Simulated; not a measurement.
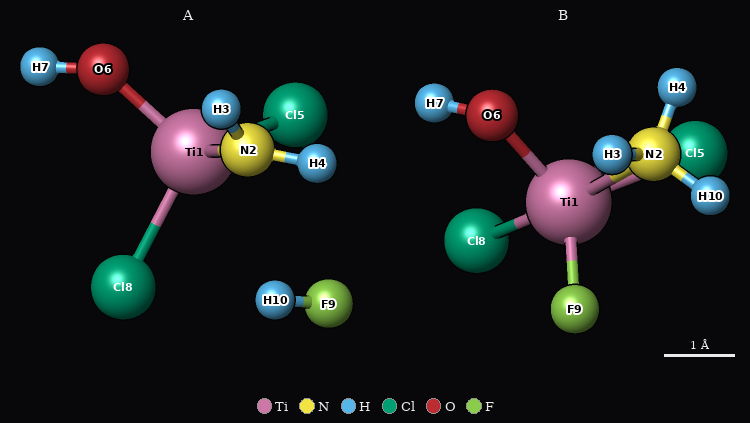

Two geometries of TiNH$_{4}$OCl$_{2}$F, drawn at one scale. One is the start of a relaxation, the other its converged end. A ball-and-stick model, seen from a free direction.

The calculation used an electronic-structure code, RKS PBE-D4/def2-SVP. Set-up: no spin polarisation; force threshold 0.03 eV/Å; at most 50 steps.

**Which one is relaxed?**

Structure B is the relaxed one. The run was meant to prepare an end point of a later path (reaction) calculation, from a guessed geometry; whether the relaxed structure still is that end point isn't judged here. After 30 accepted moves (34 points after the start) the energy has fallen by 1.851 eV. The largest force component goes from 2 to 0.027 eV/Å. The line search rejected the trial steps at points 2, 6, 29, 31 of the run, counted from 0. The forces were under the threshold at step 28 (counted from 0), but the run went on from there. The largest moves after the best rigid fit, 1.85 Å, are those of F9 and H10. By element the largest moves are F 1.85 Å, H 1.84 Å, Cl 1.60 Å, O 0.91 Å, Ti 0.73 Å, N 0.46 Å. Some distances before and after: F9–H10 0.934 → 2.788 Å, Ti1–F9 3.027 → 1.765 Å, N2–H10 2.258 → 1.029 Å, Ti1–N2 1.997 → 2.298 Å. New bonds form, among them: N2–H10 (2.26 → 1.03 Å), Ti1–F9 (3.03 → 1.76 Å). Bonds break, among them: F9–H10 (0.93 → 2.79 Å). Bond angles that change, for instance: N2–Ti1–Cl8 110.3° → 175.1°, N2–Ti1–Cl5 112.9° → 82.6°, N2–Ti1–O6 105.0° → 78.7°. The run took 83 s on 4 threads of Arm Neoverse V2 (shared host), peak memory 0.22 GiB.
